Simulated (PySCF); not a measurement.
H8O3Si4 (SMILES [SiH3][SiH]1O[SiH2]O[SiH2]O1)

The calculation's input:

```
{"job": {"kind": "nmr", "xc": "PBE0", "basis": "pcSseg-1"}, "charge": 0, "multiplicity": 1}
O      0.769416     0.345432    -1.209016
Si     2.166264     0.443954    -0.312071
O      1.957570    -0.503231     1.038799
Si     0.688965    -1.430577     1.581087
O     -0.542798    -1.287437     0.472612
Si    -0.702156    -0.391067    -0.926977
Si    -2.332303     1.254334    -0.592053
H      3.303136    -0.074787    -1.114993
H      2.391955     1.852002     0.105544
H      1.111932    -2.852060     1.666777
H      0.233141    -0.917854     2.898963
H     -0.999350    -1.314436    -2.057733
H     -3.651981     0.624646    -0.277949
H     -1.921887     2.122025     0.555478
H     -2.482895     2.103964    -1.813575
```

Run with:

```sh
OMP_NUM_THREADS=1 python cluster_run.py task.json out
```

Geometry: PBE0-D3(BJ)/def2-SVP.

The calculation used PySCF 2.14.0, PBE0/pcSseg-1, SCF density, gas phase, non-relativistic.

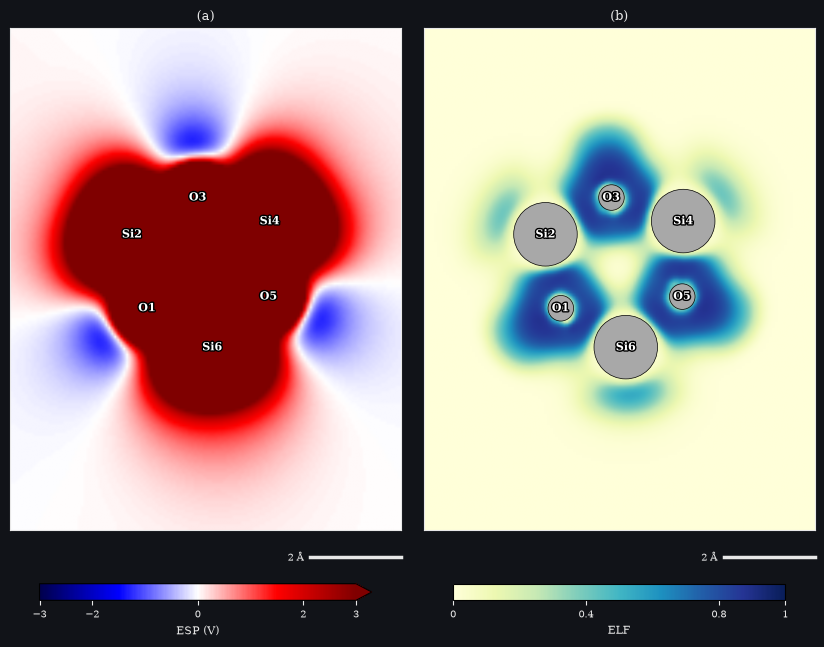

Figure 1. (a) electrostatic potential; (b) electron localisation function on the plane of atoms O3, Si4 and O5. Grey discs cover the atomic cores in the ELF map.

Question: What does the map show?

Answer:
- Atoms in the plane: O and Si.
- Si–O (1.66 Å): the ELF peaks at about 0.85 between the atoms, as expected for a shared but strongly polarised pair.
- The ELF also peaks beside O1, O5 and O3, away from the bonds: lone-pair regions.
- In this plane, outside the dense part of the molecule, the potential is most negative (−1.3 V) near O3.

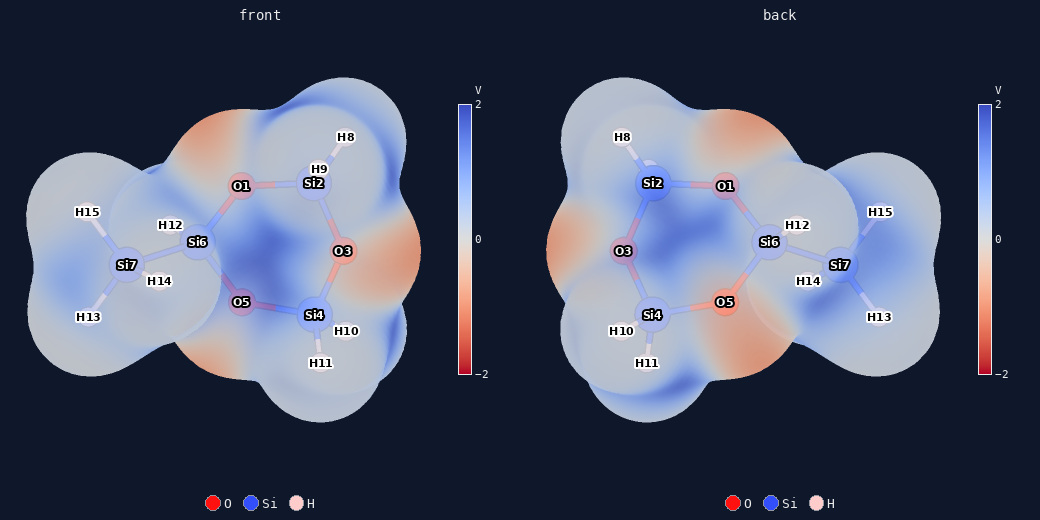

Figure 2. The molecular electrostatic potential painted on the density surface at 0.002 e/bohr³, seen from the front and from behind; the colour scale runs from red (negative) to blue (positive).

Question: Describe the electrostatic potential map.

Answer: The most negative region (about −0.9 V) lies over O1, O3 and O5, the most positive (about +1.6 V) over Si2, Si4 and Si6.

Question: How polar is the molecule by this calculation?

Answer: Its dipole moment is 0.05 D.

The PBE0/pcSseg-1 NMR shielding run behind this (15 atoms in its input) took 27 s (wall time) on one thread of Intel Xeon 6975P-C, with a peak memory of 1.1 GiB. The host was shared with other jobs, which can slow a run.
